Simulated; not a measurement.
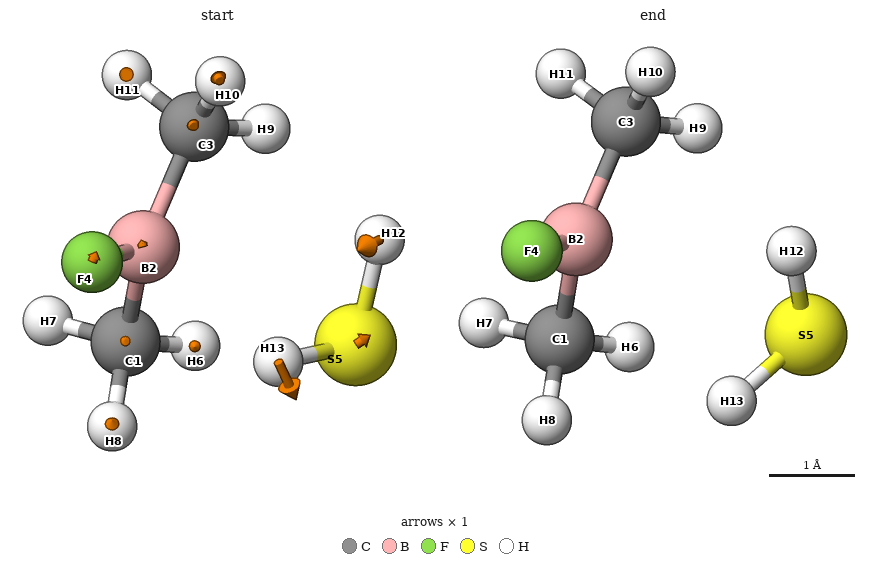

The structure of C2H8BFS before (left) and after (right) a relaxation, at one scale. The orange arrows give the displacements, at their true length.

The picture is a ball-and-stick view, seen from a free direction.

The start comes from PBE-D4/def2-SVP.

All numbers below come from RKS PBE0-D4/def2-TZVP. Set-up: force threshold 0.005 eV/Å; at most 150 steps.

### Describe what moved and what it gained.

After 37 accepted moves (46 points after the start) the energy has fallen by 0.053 eV. The largest force component goes from 0.55 to 0.0049 eV/Å. The line search rejected the trial steps at points 3, 11, 19, 22, 23, 30, 32, 39 and more of the run, counted from 0. The forces were under the threshold at step 20 (counted from 0), but the run went on from there. The largest move after the best rigid fit is that of H13, 0.62 Å. By element the largest moves are H 0.62 Å, S 0.22 Å, F 0.15 Å, C 0.12 Å, B 0.10 Å. Some distances before and after: S5–H12 1.361 → 1.342 Å, B2–F4 1.360 → 1.343 Å, C1–H7 1.115 → 1.098 Å, C1–H6 1.107 → 1.092 Å.

Limits of the set-up: the start holds two separate molecules, 2.7 Å apart at their closest, whose relative position is a soft coordinate.

The PBE0-D4/def2-TZVP relaxation behind this (13 atoms in its input) needed 2.1 min on 4 threads of Arm Neoverse V2. Launch command: `dft run in.yaml --threads 4 --pin off --events-out ev --progress --plain --max-ram 10444MiB`. The host was shared with other jobs. The program was a development build.
